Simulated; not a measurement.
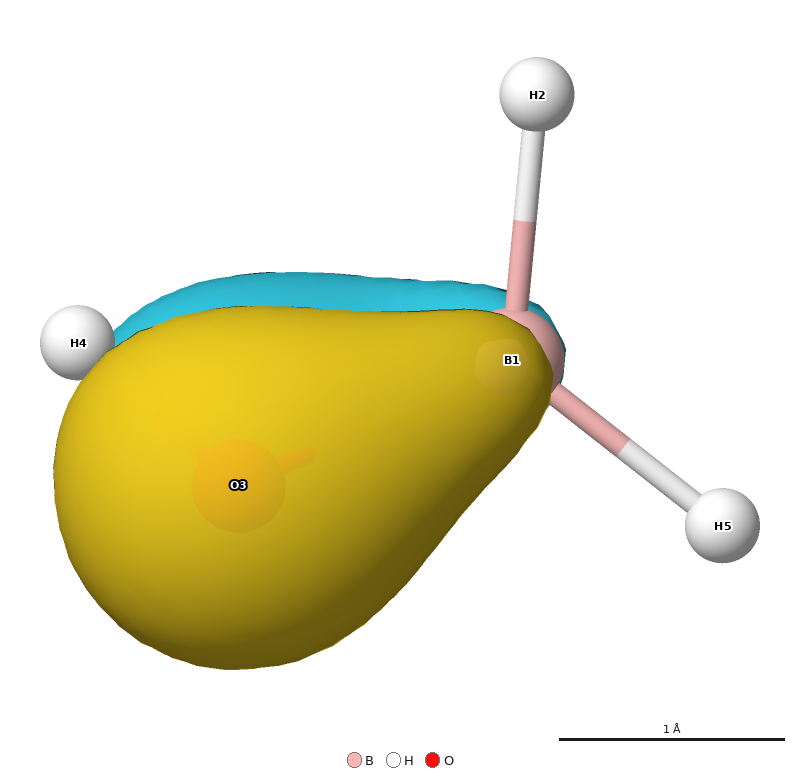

Figure 1: BH$_{3}$O. The HOMO−1 at ±0.2 Å⁻³ᐟ² (yellow and cyan are the two phases), seen across its widest extent.

All numbers below come from an electronic-structure code, RKS PBE0-D4/def2-TZVP.

```yaml
atoms:
  - { symbol: B, position_ang: [-0.0436, -0.0682, -0.0769] }
  - { symbol: H, position_ang: [0.1356, -0.1465, 1.1093] }
  - { symbol: O, position_ang: [0.9461, -0.3695, -0.9409] }
  - { symbol: H, position_ang: [1.7607, -0.6422, -0.5110] }
  - { symbol: H, position_ang: [-1.0873, 0.2745, -0.5504] }
```

Q: What is the character of this orbital?

A: By Hirshfeld shares it lies mainly on O3 (about 75 %) and B1 (about 15 %); it changes sign across the molecular plane (π type). Its energy is −10.71 eV.

The PBE0-D4/def2-TZVP relaxation behind this (5 atoms in its input) needed 11 s on one thread of Arm Neoverse V1, with a peak memory of 0.1 GiB. The host was shared, and the program was a development build.
